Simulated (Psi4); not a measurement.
# CH3Br (SMILES CBr) at MP3/cc-pVTZ

What is the vertical singlet–triplet gap of CH3Br at MP3/cc-pVTZ? 

The calculation is run with Psi4 1.11.

1 further run of the same task is left out (set aside as unsound or not needed).

**1. The structure to begin with**

The species is CH3Br (5 atoms), meant as a singlet with charge 0. As SMILES, `CBr`. The shape is that of a PBE0-D4/def2-TZVP optimisation.

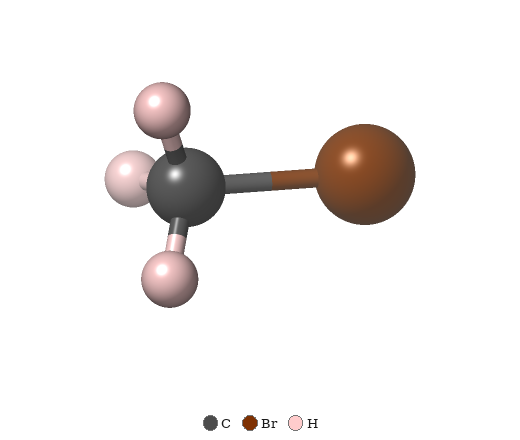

Viewed from a chosen angle; carbon dark grey, bromine brown, hydrogen pink.

**2. The energy at MP3/cc-pVTZ**

File input.json:

```json
{
  "schema_name": "qcschema_input",
  "schema_version": 1,
  "molecule": {
    "schema_name": "qcschema_molecule",
    "schema_version": 2,
    "symbols": ["C", "Br", "H", "H", "H"],
    "geometry": [-0.20087789, 0.23357015, 0.16705179, 1.89180482, -2.2003971, -1.57451981, 0.97604354, 1.84002633, 0.66386079, -0.95676834, -0.66915202, 1.84815215, -1.71020214, 0.79595264, -1.10454492],
    "molecular_charge": 0,
    "molecular_multiplicity": 1,
    "fix_symmetry": "c1",
    "fix_com": true,
    "fix_orientation": true
  },
  "driver": "energy",
  "model": {
    "method": "mp3",
    "basis": "cc-pVTZ"
  },
  "keywords": {
    "puream": true,
    "e_convergence": 1e-09,
    "d_convergence": 1e-08,
    "scf_type": "pk",
    "num_frozen_docc": 10,
    "mp_type": "conv"
  }
}
```

The run is started by

```
$ psi4 --qcschema input.json -n 1 --memory 1600MB
```

stdout:

```text
[...]
  Running in c1 symmetry.
[...]
  Nuclear repulsion =   89.459743218934321
[...]
  Multiplicity = 1
[...]
  Nalpha       = 22
  Nbeta        = 22
[...]
    Number of basis functions: 115
[...]
   @RHF iter   1: -2611.92206854188498   -1.91702e+00   7.96614e-03 DIIS/ADIIS
[...]
   @RHF iter  10: -2612.09218937709375   -3.63798e-11   4.00365e-09 DIIS
[...]
    Orbital Energies [Eh]
    ---------------------
    Doubly Occupied:
       1A   -490.010282     2A    -65.150730     3A    -58.505953
       4A    -58.504575     5A    -58.504575     6A    -11.288401
       7A     -9.824566     8A     -7.436142     9A     -7.429435
      10A     -7.429435    11A     -3.179690    12A     -3.176227
      13A     -3.176227    14A     -3.167632    15A     -3.167632
      16A     -1.062104    17A     -0.896147    18A     -0.611656
      19A     -0.611616    20A     -0.506399    21A     -0.401017
      22A     -0.401013
[...]
  @RHF Final Energy: -2612.09218937709375
   => Energetics <=
    Nuclear Repulsion Energy =             89.4597432189343209
    One-Electron Energy =               -3814.2209552788940528
    Two-Electron Energy =                1112.6690226828657160
    Total Energy =                      -2612.0921893770937459
[...]
 Multipole Moments:
 ------------------------------------------------------------------------------------
     Multipole            Electronic (a.u.)      Nuclear  (a.u.)        Total (a.u.)
 ------------------------------------------------------------------------------------
 L = 1.  Multiply by 2.5417464519 to convert [e a0] to [Debye]
 Dipole X            :        -63.7977205           63.3169744           -0.4807461
 Dipole Y            :         74.2047932          -73.6456506            0.5591426
 Dipole Z            :         53.0985023          -52.6984146            0.4000877
 Magnitude           :                                                    0.8389442
[...]
	SCS-MP2 Total Energy (a.u.)        : -2612.49322105184046
	SOS-MP2 Total Energy (a.u.)        : -2612.48923789500577
[...]
	SOS-PI-MP2 Total Energy (a.u.)     : -2612.51978008869128
[...]
	MP2 Total Energy (a.u.)            : -2612.50118736550985
[...]
	SCS-MP3 Total Energy (a.u.)        : -2612.49861832235410
[...]
	MP3 Total Energy (a.u.)            : -2612.52277644756396
[...]
```

The result, in JSON:

```text
{
 "driver": "energy",
 "model": {
  "method": "mp3",
  "basis": "cc-pVTZ"
 },
 "success": true,
 "return_result": -2612.522776447564,
 "properties": {
  "calcinfo_nbasis": 115,
  "calcinfo_nmo": 115,
  "calcinfo_nalpha": 22,
  "calcinfo_nbeta": 22,
  "calcinfo_natom": 5,
  "nuclear_repulsion_energy": 89.45974321893432,
  "return_energy": -2612.522776447564,
  "scf_one_electron_energy": -3814.220955278894,
  "scf_two_electron_energy": 1112.6690226828657,
  "scf_dipole_moment": [-0.48074608365432425, 0.5591425856519834, 0.4000877080975158],
  "scf_total_energy": -2612.0921893770937,
  "scf_iterations": 10,
  "mp2_same_spin_correlation_energy": -0.10357605156076219,
  "mp2_opposite_spin_correlation_energy": -0.3054219368553202,
  "mp2_singles_energy": 0.0,
  "mp2_doubles_energy": -0.4089979884160824,
  "mp2_correlation_energy": -0.4089979884161039,
  "mp2_total_energy": -2612.50118736551
 }
}
```

It took 3.5 min on 1 thread of AMD EPYC, shared host; peak memory 1.3 GiB.

**3. The triplet**

File ch3br.json:

```json
{
  "schema_name": "qcschema_input",
  "schema_version": 1,
  "molecule": {
    "schema_name": "qcschema_molecule",
    "schema_version": 2,
    "symbols": ["C", "Br", "H", "H", "H"],
    "geometry": [-0.20087789, 0.23357015, 0.16705179, 1.89180482, -2.2003971, -1.57451981, 0.97604354, 1.84002633, 0.66386079, -0.95676834, -0.66915202, 1.84815215, -1.71020214, 0.79595264, -1.10454492],
    "molecular_charge": 0,
    "molecular_multiplicity": 3,
    "fix_symmetry": "c1"
  },
  "driver": "energy",
  "model": {
    "method": "mp3",
    "basis": "cc-pVTZ"
  },
  "keywords": {
    "reference": "uhf",
    "puream": true,
    "e_convergence": 1e-09,
    "d_convergence": 1e-08,
    "scf_type": "pk",
    "num_frozen_docc": 10,
    "maxiter": 100,
    "mp_type": "conv"
  }
}
```

The run is started by

```
$ psi4 --qcschema ch3br.json -n 1 --memory 1600MB
```

stdout:

```text
[...]
  Running in c1 symmetry.
[...]
  Nuclear repulsion =   89.459743218934292
[...]
  Multiplicity = 3
[...]
  Nalpha       = 23
  Nbeta        = 21
[...]
    Number of basis functions: 115
[...]
   @UHF iter   1: -2611.69426544674343   -1.68921e+00   7.82361e-03 ADIIS/DIIS
[...]
   @UHF iter  14: -2611.88811425852828   -2.13731e-11   8.69294e-09 DIIS
[...]
   @S^2 Observed:                2.018914654E+00
[...]
    Orbital Energies [Eh]
    ---------------------
    Alpha Occupied:
       1A   -490.075940     2A    -65.214294     3A    -58.573470
       4A    -58.568599     5A    -58.566298     6A    -11.210157
       7A     -9.892798     8A     -7.513662     9A     -7.495617
      10A     -7.490683    11A     -3.250130    12A     -3.245328
      13A     -3.241026    14A     -3.230886    15A     -3.229361
      16A     -1.128277    17A     -0.927613    18A     -0.608939
      19A     -0.587453    20A     -0.577559    21A     -0.508096
      22A     -0.453390    23A     -0.189345
    Alpha Virtual:
      24A      0.155121    25A      0.205600    26A      0.209337
[...]
  @UHF Final Energy: -2611.88811425852828
   => Energetics <=
    Nuclear Repulsion Energy =             89.4597432189342925
    One-Electron Energy =               -3812.3761297957585157
    Two-Electron Energy =                1111.0282723182958762
    Total Energy =                      -2611.8881142585282760
  UHF NO Occupations:
  HONO-2 :   21  A 1.9960154
  HONO-1 :   22  A 1.0000000
[...]
 Multipole Moments:
 ------------------------------------------------------------------------------------
     Multipole            Electronic (a.u.)      Nuclear  (a.u.)        Total (a.u.)
 ------------------------------------------------------------------------------------
 L = 1.  Multiply by 2.5417464519 to convert [e a0] to [Debye]
 Dipole X            :          4.6191241           -4.6833051           -0.0641811
 Dipole Y            :         -5.3688881            5.4472597            0.0783715
 Dipole Z            :         -3.8373461            3.8978624            0.0605163
 Magnitude           :                                                    0.1179980
[...]
	SCS-MP2 Total Energy (a.u.)        : -2612.26978768534173
	SOS-MP2 Total Energy (a.u.)        : -2612.26490189643209
[...]
	SOS-PI-MP2 Total Energy (a.u.)     : -2612.29388556088634
[...]
	MP2 Total Energy (a.u.)            : -2612.27955926316099
[...]
	SCS-MP3 Total Energy (a.u.)        : -2612.27596729136758
[...]
	MP3 Total Energy (a.u.)            : -2612.30427768726440
[...]
```

The result, in JSON:

```text
{
 "driver": "energy",
 "model": {
  "method": "mp3",
  "basis": "cc-pVTZ"
 },
 "success": true,
 "return_result": -2612.3042776872644,
 "properties": {
  "calcinfo_nbasis": 115,
  "calcinfo_nmo": 115,
  "calcinfo_nalpha": 23,
  "calcinfo_nbeta": 21,
  "calcinfo_natom": 5,
  "nuclear_repulsion_energy": 89.45974321893429,
  "return_energy": -2612.3042776872644,
  "scf_one_electron_energy": -3812.3761297957585,
  "scf_two_electron_energy": 1111.0282723182959,
  "scf_dipole_moment": [-0.06418107080455293, 0.07837151271872322, 0.060516266520294515],
  "scf_total_energy": -2611.8881142585283,
  "scf_iterations": 14,
  "mp2_same_spin_correlation_energy": -0.1016083600914568,
  "mp2_opposite_spin_correlation_energy": -0.28983664454137975,
  "mp2_singles_energy": 0.0,
  "mp2_doubles_energy": -0.39144500463283655,
  "mp2_correlation_energy": -0.3914450046327147,
  "mp2_total_energy": -2612.279559263161
 }
}
```

It took 4.7 min on 1 thread of AMD EPYC, shared host; peak memory 1.4 GiB.

**4. Outcome**

Level: MP3/cc-pVTZ, 10 core orbitals frozen.

| quantity | value |
| --- | --- |
| singlet: total energy | -2612.52278 Eh |
| singlet: HOMO energy (Hartree–Fock orbitals) | -10.91 eV |
| singlet: LUMO energy (Hartree–Fock orbitals) | 3.24 eV |
| singlet: HOMO–LUMO gap (Hartree–Fock orbitals) | 14.15 eV |
| singlet: correlation energy (10 core orbitals frozen) | -430.6 mEh |
| triplet: total energy | -2612.30428 Eh |
| triplet: HOMO energy (Hartree–Fock orbitals) (highest over α and β) | -5.15 eV |
| triplet: LUMO energy (Hartree–Fock orbitals) (lowest over α and β) | -1.25 eV |
| triplet: correlation energy (10 core orbitals frozen) | -416.2 mEh |
| triplet: ⟨S²⟩ of the reference determinant | 2.019 |
| vertical energy of the triplet above the singlet | 5.946 eV |

At this shape the triplet lies 5.95 eV (137 kcal/mol) above the singlet.
